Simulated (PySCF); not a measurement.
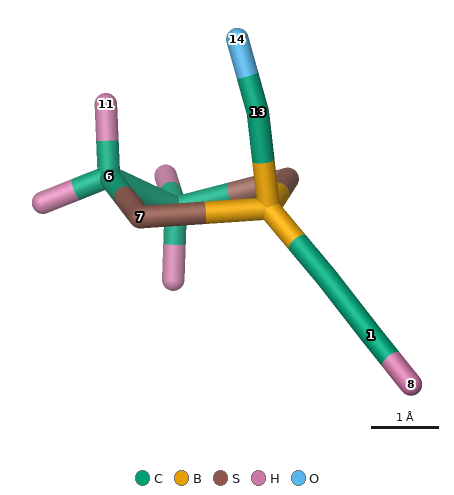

**Figure 1.** The structure as given in the input (stick view, seen at a tilt; atoms are numbered from 1 in the order of the input).

## Geometry relaxation, with input and output: C₅H₅BOS₂

C₅H₅BOS₂, SMILES C#C[B-]1(C#[O+])SCCS1, computed with PBE0-D3(BJ)/ma-def2-SVP geometry optimisation, gas phase (PySCF 2.14.0).

Input:
```
{"job": {"xc": "PBE0", "basis": "ma-def2-SVP", "d3": "d3bj", "grid": 1, "kind": "geom"}, "charge": 0, "multiplicity": 1}
C      3.620945     0.057627     0.135739
C      2.486644     0.250776    -0.209624
B      1.030862     0.433144    -0.589419
S     -0.025003    -1.099531    -1.157937
C     -1.300647    -0.940387     0.145744
C     -1.643495     0.517354     0.347120
S     -0.108991     1.471871     0.622391
H      4.619411    -0.098886     0.423670
H     -0.894701    -1.379070     1.058189
H     -2.166654    -1.512194    -0.186209
H     -2.152938     0.932883    -0.524406
H     -2.263075     0.665934     1.231138
C      0.462106     1.299303    -1.682737
O     -0.226037     1.853256    -2.418760
```

The first line tells a small driver script what to run in PySCF; the rest is the geometry in Å.

Hardware: 1 CPU thread, shared host.

Command:
```bash
OMP_NUM_THREADS=1 python <driver script> task.json out
```

The program's output:
```
step   0  E = -1088.90729288  max force = 0.031559
step   1  E = -1088.91657660  max force = 0.011719
step   2  E = -1088.91874793  max force = 0.006907
step   3  E = -1088.91927974  max force = 0.004473
step   4  E = -1088.91963308  max force = 0.001583
step   5  E = -1088.91969415  max force = 0.000840
step   6  E = -1088.91970769  max force = 0.000394
optimisation converged
```

Trajectory as extended XYZ (Å, eV, eV/Å), 7 frames, from step=0 to step=6:
```
14
Properties=species:S:1:pos:R:3:forces:R:3 step=0 energy=-29630.67669
C     3.6210    0.0576    0.1357    0.5554  -0.0311   0.0967
C     2.4866    0.2508   -0.2096   -1.0458   0.2914  -0.3406
B     1.0309    0.4331   -0.5894   -0.4324  -0.6169   0.6506
S    -0.0250   -1.0995   -1.1579    0.0259  -0.1203   0.3681
C    -1.3007   -0.9404    0.1457    0.3962   0.2895  -0.2672
C    -1.6435    0.5173    0.3471    0.5594  -0.0299  -0.0958
S    -0.1090    1.4719    0.6224    0.0926  -0.4123   0.5127
H     4.6194   -0.0989    0.4237    0.9775  -0.1804   0.3066
H    -0.8947   -1.3791    1.0582   -0.0026  -0.1478   0.3004
H    -2.1667   -1.5122   -0.1862   -0.3181  -0.2111  -0.0737
H    -2.1529    0.9329   -0.5244   -0.2740   0.0757  -0.2175
H    -2.2631    0.6659    1.2311   -0.2718   0.0784   0.2965
C     0.4621    1.2993   -1.6827   -1.0901   1.1261  -1.6228
O    -0.2260    1.8533   -2.4188    0.8277  -0.1114   0.0860
14
Properties=species:S:1:pos:R:3:forces:R:3 step=1 energy=-29630.92931
C     3.6084    0.0838    0.1113    0.1684   0.0285  -0.0119
C     2.4558    0.2637   -0.2245   -0.0811   0.0901  -0.0826
B     0.9808    0.4329   -0.5987   -0.6026  -0.1995   0.3642
S    -0.0615   -1.1142   -1.1349    0.0797   0.0414   0.1257
C    -1.3241   -0.9637    0.1732    0.1069   0.0243  -0.0695
C    -1.6681    0.4915    0.3900    0.1677   0.0736  -0.0266
S    -0.1282    1.4300    0.6673    0.1464  -0.2321   0.0907
H     4.6293   -0.0716    0.4036    0.0770  -0.0239   0.0346
H    -0.9148   -1.4057    1.0926   -0.0677  -0.0490   0.0456
H    -2.1989   -1.5448   -0.1533   -0.0390  -0.0200   0.0186
H    -2.1997    0.9175   -0.4735   -0.1022  -0.0472  -0.0072
H    -2.2872    0.6289    1.2894   -0.0461   0.0308   0.0128
C     0.5199    1.3377   -1.7689    0.1033   0.3134  -0.5152
O     0.0261    1.9658   -2.5793    0.0892  -0.0303   0.0208
14
Properties=species:S:1:pos:R:3:forces:R:3 step=2 energy=-29630.98839
C     3.6220    0.1951    0.0591   -0.0236   0.0458  -0.0522
C     2.4491    0.3323   -0.2361    0.0477  -0.1270   0.1122
B     0.9357    0.4330   -0.5359    0.3058  -0.1213   0.0560
S    -0.0230   -1.1384   -1.0863   -0.0033  -0.1380   0.0189
C    -1.3579   -0.9965    0.1476    0.0096  -0.0198   0.0575
C    -1.6578    0.4627    0.4151   -0.0528  -0.0325   0.0859
S    -0.0968    1.3172    0.7959   -0.0341   0.0463  -0.0196
H     4.6560    0.0653    0.3290   -0.0351   0.0219  -0.0281
H    -1.0260   -1.4966    1.0711   -0.0305   0.0017  -0.0291
H    -2.2373   -1.5316   -0.2438    0.0097   0.0347  -0.0206
H    -2.1656    0.9291   -0.4441    0.0284   0.0302  -0.0019
H    -2.3064    0.5845    1.2986    0.0009  -0.0059  -0.0414
C     0.5730    1.3254   -1.7932   -0.2871   0.1066   0.2176
O     0.0723    1.9567   -2.5871    0.0644   0.1575  -0.3552
14
Properties=species:S:1:pos:R:3:forces:R:3 step=3 energy=-29631.00287
C     3.6351    0.1656    0.0472   -0.0916  -0.0113  -0.0068
C     2.4495    0.2691   -0.2095    0.0149  -0.0488   0.0646
B     0.9345    0.3678   -0.5186    0.1632   0.1004  -0.0944
S    -0.0365   -1.2172   -0.9726    0.0158  -0.0082  -0.0439
C    -1.4118   -0.9653    0.1986   -0.0054  -0.0258   0.0353
C    -1.6795    0.5132    0.3872   -0.0565  -0.0344  -0.0087
S    -0.1074    1.3679    0.7208   -0.0916   0.0733   0.2300
H     4.6742    0.0480    0.2996   -0.0025   0.0317  -0.0308
H    -1.1444   -1.4396    1.1554    0.0056   0.0216  -0.0094
H    -2.2936   -1.4843   -0.2088    0.0086   0.0257  -0.0065
H    -2.1781    0.9413   -0.4972    0.0441   0.0141  -0.0075
H    -2.3319    0.6915    1.2575    0.0145   0.0150  -0.0164
C     0.6438    1.2843   -1.7928   -0.0539  -0.2065  -0.2171
O     0.2849    1.8981   -2.6753    0.0349   0.0532   0.1117
14
Properties=species:S:1:pos:R:3:forces:R:3 step=4 energy=-29631.01248
C     3.6443    0.1476    0.0590   -0.0324  -0.0310   0.0184
C     2.4554    0.2377   -0.1819   -0.0373   0.0128  -0.0288
B     0.9454    0.3545   -0.4937   -0.0814   0.0426   0.0273
S    -0.0483   -1.2159   -0.9818    0.0100   0.0008   0.0111
C    -1.4405   -0.9516    0.1691    0.0041   0.0065  -0.0130
C    -1.6765    0.5291    0.3807    0.0249  -0.0393   0.0121
S    -0.0924    1.3308    0.7858    0.0335  -0.0224  -0.0467
H     4.6866    0.0424    0.2985    0.0413   0.0175  -0.0136
H    -1.2001   -1.4472    1.1211    0.0016  -0.0019   0.0139
H    -2.3260   -1.4403   -0.2645   -0.0111   0.0000  -0.0122
H    -2.1292    0.9908   -0.5106    0.0130   0.0148  -0.0194
H    -2.3519    0.7084    1.2315   -0.0148   0.0110   0.0086
C     0.6549    1.2546   -1.7777    0.0508   0.0596  -0.0253
O     0.3167    1.9018   -2.6442   -0.0023  -0.0709   0.0675
14
Properties=species:S:1:pos:R:3:forces:R:3 step=5 energy=-29631.01414
C     3.6489    0.1462    0.0693    0.0070  -0.0079   0.0048
C     2.4579    0.2336   -0.1622   -0.0063  -0.0061   0.0061
B     0.9463    0.3467   -0.4654    0.0015  -0.0100  -0.0096
S    -0.0336   -1.2330   -0.9523    0.0097   0.0193   0.0064
C    -1.4557   -0.9467    0.1564   -0.0010  -0.0091  -0.0070
C    -1.6740    0.5373    0.3628    0.0004  -0.0078   0.0282
S    -0.0895    1.3148    0.8108    0.0068   0.0058  -0.0268
H     4.6969    0.0533    0.2927    0.0011   0.0062  -0.0091
H    -1.2499   -1.4460    1.1151   -0.0075   0.0029  -0.0013
H    -2.3367   -1.4206   -0.3027   -0.0029   0.0027  -0.0049
H    -2.0920    1.0081   -0.5412    0.0038  -0.0007  -0.0053
H    -2.3711    0.7284    1.1939   -0.0073   0.0036  -0.0073
C     0.6671    1.2402   -1.7584   -0.0015   0.0063   0.0432
O     0.3240    1.8790   -2.6280   -0.0038  -0.0051  -0.0174
14
Properties=species:S:1:pos:R:3:forces:R:3 step=6 energy=-29631.01451
C     3.6561    0.1310    0.0883    0.0130   0.0035   0.0002
C     2.4631    0.2165   -0.1337    0.0051  -0.0071   0.0107
B     0.9521    0.3323   -0.4388    0.0111   0.0083  -0.0151
S    -0.0267   -1.2451   -0.9250   -0.0092  -0.0101  -0.0031
C    -1.4761   -0.9341    0.1416    0.0054  -0.0083   0.0083
C    -1.6749    0.5535    0.3435   -0.0036   0.0090   0.0024
S    -0.0889    1.3096    0.8231   -0.0064   0.0096  -0.0016
H     4.7075    0.0457    0.2994   -0.0125  -0.0027  -0.0018
H    -1.3072   -1.4370    1.1057   -0.0048   0.0003  -0.0070
H    -2.3523   -1.3918   -0.3429    0.0029   0.0036  -0.0016
H    -2.0641    1.0292   -0.5712   -0.0007  -0.0029   0.0048
H    -2.3891    0.7577    1.1568    0.0005  -0.0012  -0.0060
C     0.6864    1.2209   -1.7384    0.0045  -0.0051   0.0203
O     0.3530    1.8522   -2.6172   -0.0054   0.0033  -0.0103
```

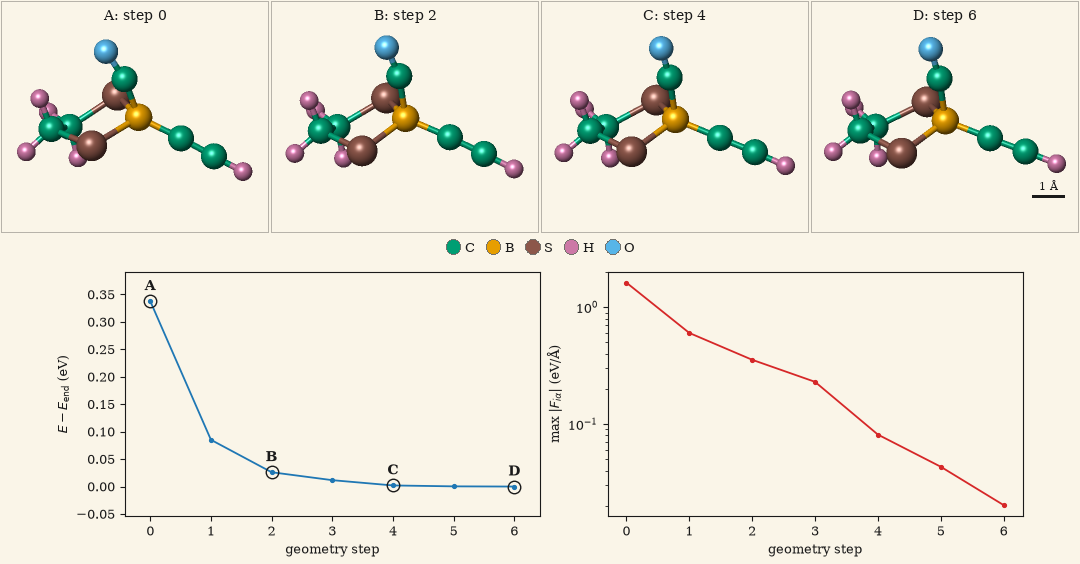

**Figure 2.** Frames of the relaxation (ball-and-stick view, seen at a tilt) above the curves, on which the letters mark them (steps are counted from 0).

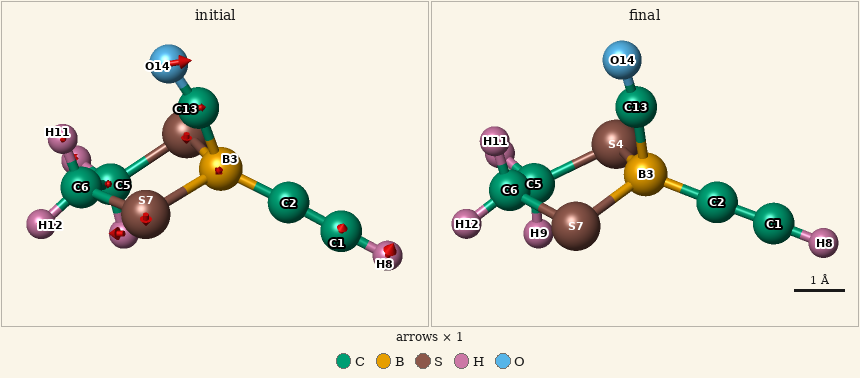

**Figure 3.** Before (left) and after (right) the relaxation, at one scale (ball-and-stick view, seen at a tilt). The red arrows give the displacements, at true length. O14 moves most after the best rigid fit: 0.49 Å. By element the largest moves are O 0.49 Å, H 0.39 Å, S 0.30 Å, C 0.23 Å, B 0.17 Å. Among the contacts that change: B3–C13 1.506 → 1.597 Å, B3–S7 1.961 → 1.906 Å, C2–B3 1.516 → 1.546 Å, B3–S4 1.946 → 1.919 Å. Among the angles that change: C2–B3–C13 127.9° → 111.4°, S7–B3–C13 85.7° → 99.4°, S4–B3–C13 92.1° → 99.6°. After 6 geometry steps the energy has fallen by 0.338 eV. The largest force component goes from 1.6 to 0.02 eV/Å. (Atoms are counted from 1 in the order of the input.)

Summary:

| quantity | value |
| --- | --- |
| outcome | converged |
| total energy | −1088.919708 hartree |
| dipole moment | 1.72 D |
| point group | C1 |
| wall time | 1.8 min |
| peak memory | 0.89 GiB |

Hardware: one thread of Arm Neoverse V2. The machine was shared with other jobs.
